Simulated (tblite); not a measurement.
Geometry relaxation of C4H11NOSi2 (part 1 of 2)

System: C4H11NOSi2, SMILES CC(=O)[Si@@H]1CC[SiH2]N1.
Method: GFN2-xTB geometry optimisation, gas phase (tblite 0.8.0).

It belongs to a series of runs on one base structure; here: H on Si replaced by COCH3.

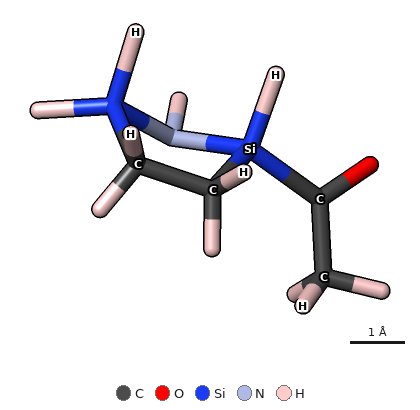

The starting structure (stick view, seen at a tilt). Bond lengths as drawn: C–C 1.47 to 1.50 Å, C–H 1.10 to 1.12 Å, C–O 1.26 Å, C–Si 1.81 to 1.85 Å, H–N 1.04 Å, H–Si 1.45 to 1.50 Å and N–Si 1.79 to 1.81 Å.

**Input file**
```
{"job": {"kind": "relax", "xc": "GFN2-xTB", "basis": "xTB"}, "charge": 0, "multiplicity": 1}
C      2.808500    -0.176900    -0.904700
C      2.103300    -0.061900     0.377500
O      2.828400     0.004100     1.401900
Si     0.306600    -0.025500     0.616500
C     -0.659100    -1.096200    -0.520400
C     -2.039400    -0.528200    -0.687000
Si    -2.154400     1.052600     0.267200
N     -0.426700     1.579400     0.307400
H      3.807200    -0.647000    -0.688600
H      2.303200    -0.818100    -1.641600
H      2.970900     0.826200    -1.323700
H      0.001300    -0.317100     2.056600
H     -0.205900    -1.196700    -1.524300
H     -0.767300    -2.103400    -0.072500
H     -2.244300    -0.289000    -1.738700
H     -2.825900    -1.214900    -0.308600
H     -2.543400     0.734300     1.664100
H     -3.033800     2.033500    -0.346800
H     -0.239200     2.253900     1.073400
```

The first line tells a small driver script what to run in tblite; the rest is the geometry in Å.

Run on 1 CPU thread, shared host.

Command:
```bash
OMP_NUM_THREADS=1 python <driver script> task.json out
```

**Output**
```
step      E/eV     max force
  0    -669.25126    4.334
  1    -669.51160    4.351
  2    -669.64778    0.867
  3    -669.68715    0.628
  4    -669.76811    0.613
  5    -669.80280    0.480
  6    -669.84942    0.424
  7    -669.87415    0.335
  8    -669.89845    0.338
  9    -669.92007    0.398
 10    -669.93997    0.412
 11    -669.95724    0.328
 12    -669.97015    0.239
 13    -669.97898    0.243
 14    -669.98590    0.179
 15    -669.99147    0.183
 16    -669.99502    0.130
 17    -669.99806    0.125
 18    -670.00122    0.148
 19    -670.00470    0.133
 20    -670.00807    0.144
 21    -670.01092    0.129
 22    -670.01341    0.136
 23    -670.01614    0.160
 24    -670.01958    0.153
 25    -670.02389    0.219
 26    -670.02883    0.212
 27    -670.03382    0.172
 28    -670.03874    0.189
 29    -670.04428    0.178
 30    -670.05085    0.239
 31    -670.05785    0.221
 32    -670.06449    0.200
 33    -670.07052    0.180
 34    -670.07596    0.171
 35    -670.08140    0.223
 36    -670.08720    0.224
 37    -670.09086    0.293
 38    -670.09903    0.174
 39    -670.10487    0.135
 40    -670.11109    0.144
 41    -670.11530    0.160
 42    -670.11955    0.180
 43    -670.12370    0.155
 44    -670.12734    0.140
 45    -670.13059    0.141
 46    -670.13407    0.185
 47    -670.13792    0.151
 48    -670.14249    0.152
 49    -670.14561    0.190
 50    -670.14936    0.209
 51    -670.15421    0.224
 52    -670.15876    0.204
 53    -670.16190    0.169
 54    -670.16694    0.166
 55    -670.17141    0.185
 56    -670.17391    0.175
 57    -670.17831    0.111
 58    -670.18107    0.132
 59    -670.18444    0.109
 60    -670.18693    0.092
 61    -670.18899    0.108
 62    -670.19122    0.127
 63    -670.19368    0.127
 64    -670.19582    0.115
 65    -670.19749    0.090
 66    -670.19857    0.085
 67    -670.19949    0.070
 68    -670.20036    0.068
 69    -670.20119    0.050
 70    -670.20185    0.066
 71    -670.20265    0.068
 72    -670.20338    0.056
 73    -670.20398    0.075
 74    -670.20462    0.082
 75    -670.20576    0.105
 76    -670.20751    0.102
 77    -670.20945    0.084
 78    -670.21093    0.079
 79    -670.21179    0.058
 80    -670.21239    0.063
 81    -670.21353    0.074
 82    -670.21482    0.079
 83    -670.21597    0.101
 84    -670.21672    0.066
 85    -670.21739    0.054
 86    -670.21784    0.049
 87    -670.21832    0.052
 88    -670.21866    0.061
 89    -670.21894    0.044
 90    -670.21921    0.033
 91    -670.21950    0.044
 92    -670.21984    0.059
 93    -670.22025    0.061
 94    -670.22062    0.041
 95    -670.22087    0.034
 96    -670.22105    0.033
 97    -670.22126    0.035
 98    -670.22157    0.038
 99    -670.22193    0.042
100    -670.22225    0.033
101    -670.22247    0.027
102    -670.22265    0.027
103    -670.22285    0.026
104    -670.22307    0.028
105    -670.22329    0.029
106    -670.22349    0.034
107    -670.22372    0.035
108    -670.22396    0.028
109    -670.22415    0.024
110    -670.22426    0.022
111    -670.22435    0.021
112    -670.22446    0.023
113    -670.22458    0.021
114    -670.22469    0.021
115    -670.22479    0.028
116    -670.22490    0.030
117    -670.22504    0.024
118    -670.22518    0.021
119    -670.22528    0.019
120    -670.22536    0.020
121    -670.22545    0.021
122    -670.22562    0.026
123    -670.22586    0.033
124    -670.22612    0.035
125    -670.22633    0.034
126    -670.22651    0.034
127    -670.22671    0.029
128    -670.22691    0.040
129    -670.22708    0.026
130    -670.22722    0.045
131    -670.22732    0.027
132    -670.22744    0.025
133    -670.22758    0.028
134    -670.22773    0.025
135    -670.22784    0.021
136    -670.22792    0.016
137    -670.22799    0.021
138    -670.22805    0.025
139    -670.22813    0.031
140    -670.22824    0.031
141    -670.22836    0.025
142    -670.22848    0.023
143    -670.22859    0.025
144    -670.22867    0.023
145    -670.22876    0.018
146    -670.22885    0.022
147    -670.22895    0.025
148    -670.22905    0.029
149    -670.22916    0.023
150    -670.22929    0.029
151    -670.22943    0.025
152    -670.22955    0.047
153    -670.22974    0.035
154    -670.22991    0.032
155    -670.23033    0.041
156    -670.23057    0.043
157    -670.23099    0.071
158    -670.23149    0.051
159    -670.23195    0.048
160    -670.23239    0.043
161    -670.23257    0.031
162    -670.23281    0.070
163    -670.23301    0.049
164    -670.23316    0.045
165    -670.23332    0.077
166    -670.23336    0.041
167    -670.23349    0.019
168    -670.23357    0.038
169    -670.23363    0.035
170    -670.23367    0.024
171    -670.23369    0.015
172    -670.23371    0.008
```

**Trajectory as extended XYZ (Å, eV, eV/Å), 11 of the 173 frames kept, from step=0 to step=172**
```
19
Properties=species:S:1:pos:R:3:forces:R:3 step=0 energy=-669.25126
C     2.8085   -0.1769   -0.9047    1.0820  -0.7720  -0.9370
C     2.1033   -0.0619    0.3775    3.6020   0.2720   2.3940
O     2.8284    0.0041    1.4019   -1.7240  -0.1130  -1.6520
Si    0.3066   -0.0255    0.6165   -1.4450   1.7120   1.5240
C    -0.6591   -1.0962   -0.5204   -0.0850  -1.6790  -0.8970
C    -2.0394   -0.5282   -0.6870   -1.1950  -0.0720  -0.3870
Si   -2.1544    1.0526    0.2672    0.5000   1.4090   1.0000
N    -0.4267    1.5794    0.3074   -0.7310  -0.8980   0.9920
H     3.8072   -0.6470   -0.6886   -0.6960   0.5950  -0.3210
H     2.3032   -0.8181   -1.6416   -0.0380   0.4160   0.2440
H     2.9709    0.8262   -1.3237   -0.0980  -0.3610   0.0690
H     0.0013   -0.3171    2.0566    0.2920  -0.1690  -0.4030
H    -0.2059   -1.1967   -1.5243   -0.0130  -0.2350   0.5120
H    -0.7673   -2.1034   -0.0725    0.3440   0.2620  -0.4650
H    -2.2443   -0.2890   -1.7387   -0.1240  -0.4380   0.1880
H    -2.8259   -1.2149   -0.3086    0.4380   0.2550  -0.5530
H    -2.5434    0.7343    1.6641   -0.1020   0.1420  -0.2690
H    -3.0338    2.0335   -0.3468    0.0950   0.1740  -0.0050
H    -0.2392    2.2539    1.0734   -0.1020  -0.5010  -1.0330
19
Properties=species:S:1:pos:R:3:forces:R:3 step=17 energy=-669.99806
C     2.8645   -0.1722   -0.8997   -0.0240   0.0310  -0.0070
C     2.2472   -0.0218    0.4622   -0.0330  -0.0910   0.0300
O     2.9260    0.0271    1.4639   -0.0270   0.0610  -0.0420
Si    0.3373   -0.0592    0.7059   -0.0060   0.0160   0.0380
C    -0.6822   -1.1175   -0.5076    0.0380  -0.0390  -0.0030
C    -2.0874   -0.5182   -0.6856   -0.0290   0.0350   0.0250
Si   -2.2439    1.0867    0.3161   -0.0540   0.0860   0.0460
N    -0.5391    1.4090    0.4388   -0.0360   0.0280   0.0150
H     3.8656   -0.5941   -0.8323    0.0010   0.0090   0.0350
H     2.2338   -0.7900   -1.5313    0.0110   0.0150  -0.0370
H     2.9442    0.8176   -1.3441   -0.0630   0.0370  -0.0490
H     0.1991   -0.5288    2.0921    0.0000  -0.0360   0.0380
H    -0.1990   -1.1883   -1.4796    0.0690  -0.0150  -0.0780
H    -0.7663   -2.1365   -0.1409    0.0290  -0.1180   0.0310
H    -2.2784   -0.3283   -1.7408    0.0080   0.0270  -0.0360
H    -2.8425   -1.2394   -0.3816   -0.0470  -0.0340   0.0590
H    -2.8420    0.8404    1.6366   -0.0160  -0.0100  -0.0360
H    -2.9179    2.2139   -0.3224    0.0770   0.0120  -0.0790
H    -0.2290    2.3090    0.7582    0.1030  -0.0130   0.0500
19
Properties=species:S:1:pos:R:3:forces:R:3 step=34 energy=-670.07596
C     2.7588   -0.0833   -0.9461   -0.0620  -0.0110   0.0640
C     2.2005   -0.0170    0.4569   -0.0570   0.0830  -0.0230
O     2.9122    0.2419    1.4024    0.0460  -0.0620  -0.0300
Si    0.3223   -0.2606    0.8309    0.1200   0.1070   0.0590
C    -0.6953   -1.1990   -0.4717    0.1180   0.0520   0.0290
C    -2.0666   -0.5327   -0.6455   -0.0850  -0.0130   0.0350
Si   -2.1471    1.1503    0.2357   -0.0190   0.0470  -0.0170
N    -0.4782    1.2672    0.6869    0.0270  -0.0580  -0.1170
H     3.8183   -0.3378   -0.9158   -0.0610   0.0340  -0.0270
H     2.2099   -0.7949   -1.5570    0.0270  -0.0380   0.0640
H     2.6542    0.8994   -1.4087   -0.0200  -0.0240   0.0970
H     0.1925   -0.7722    2.2048    0.0680  -0.0560  -0.0850
H    -0.1748   -1.1669   -1.4268    0.0570  -0.1010  -0.0840
H    -0.8199   -2.2495   -0.2141    0.0430  -0.0080  -0.0370
H    -2.2964   -0.4368   -1.7055   -0.0310   0.0180  -0.0370
H    -2.8342   -1.1866   -0.2410   -0.1130  -0.0580   0.0660
H    -3.0440    1.0619    1.3951    0.0200   0.0590   0.0100
H    -2.4738    2.2876   -0.6163   -0.0240   0.0800  -0.0560
H    -0.0484    2.1383    0.9434   -0.0540  -0.0510   0.0890
19
Properties=species:S:1:pos:R:3:forces:R:3 step=52 energy=-670.15876
C     2.6185    0.0215   -0.9558   -0.0160   0.0090   0.0560
C     2.1832    0.0002    0.4874    0.0000  -0.0310  -0.0100
O     2.9149    0.2947    1.4071    0.0810  -0.0590  -0.1780
Si    0.3475   -0.3975    0.8819   -0.0090   0.0180  -0.0130
C    -0.6753   -1.2346   -0.4822   -0.0090  -0.0450  -0.0100
C    -2.0506   -0.5601   -0.5793   -0.0220   0.0590  -0.0110
Si   -1.9949    1.2310    0.0570    0.0020   0.1150   0.0490
N    -0.4564    1.1344    0.8575   -0.0680  -0.0250   0.0180
H     3.7015    0.0460   -1.0570   -0.0150   0.0420   0.0220
H     2.2048   -0.8385   -1.4790    0.0830   0.0030   0.0510
H     2.1897    0.9156   -1.4095    0.0400  -0.0100   0.0270
H     0.3047   -1.1019    2.1683   -0.0320   0.0260   0.0310
H    -0.1837   -1.1770   -1.4539    0.0410   0.0690   0.0280
H    -0.8046   -2.2959   -0.2775    0.0100  -0.0680  -0.0190
H    -2.4098   -0.6074   -1.6072   -0.0930  -0.0530   0.0350
H    -2.7659   -1.1151    0.0294    0.0100  -0.0160  -0.0440
H    -3.0766    1.5211    1.0050    0.0040  -0.0130   0.0100
H    -1.9611    2.2697   -0.9806    0.0400  -0.0440  -0.0170
H    -0.0957    1.9030    1.3961   -0.0460   0.0210  -0.0270
19
Properties=species:S:1:pos:R:3:forces:R:3 step=69 energy=-670.20119
C     2.5611    0.0847   -0.9763    0.0070   0.0030   0.0230
C     2.1722   -0.0454    0.4730    0.0010  -0.0160   0.0240
O     2.9685    0.1271    1.3686    0.0160  -0.0240  -0.0100
Si    0.3385   -0.4356    0.9161   -0.0320   0.0250  -0.0100
C    -0.6755   -1.2179   -0.4899   -0.0200  -0.0020  -0.0070
C    -2.0670   -0.5734   -0.5087    0.0010  -0.0060  -0.0110
Si   -1.9177    1.2564   -0.0267    0.0170   0.0120  -0.0430
N    -0.5277    1.0625    0.9931    0.0170   0.0450   0.0150
H     3.6146    0.3359   -1.0785    0.0100   0.0160  -0.0010
H     2.3575   -0.8587   -1.4790   -0.0020   0.0130  -0.0050
H     1.9493    0.8566   -1.4400   -0.0110  -0.0260   0.0170
H     0.2966   -1.1612    2.1897    0.0120   0.0080   0.0030
H    -0.1961   -1.0382   -1.4534    0.0070  -0.0110   0.0030
H    -0.7643   -2.2991   -0.3823    0.0070  -0.0030  -0.0330
H    -2.5409   -0.7174   -1.4795   -0.0120  -0.0260  -0.0070
H    -2.7023   -1.0762    0.2210    0.0070  -0.0160   0.0180
H    -3.0458    1.7705    0.7461   -0.0320   0.0180   0.0120
H    -1.6072    2.1249   -1.1730   -0.0350   0.0000   0.0180
H    -0.2238    1.8137    1.5875    0.0420  -0.0080  -0.0050
```

Timing: the GFN2-xTB geometry optimisation behind this (19 atoms in its input) took 1.8 s of wall time on one thread of Intel Xeon at 2.6 GHz, with a peak memory of 0.18 GiB. The machine was shared with other jobs.
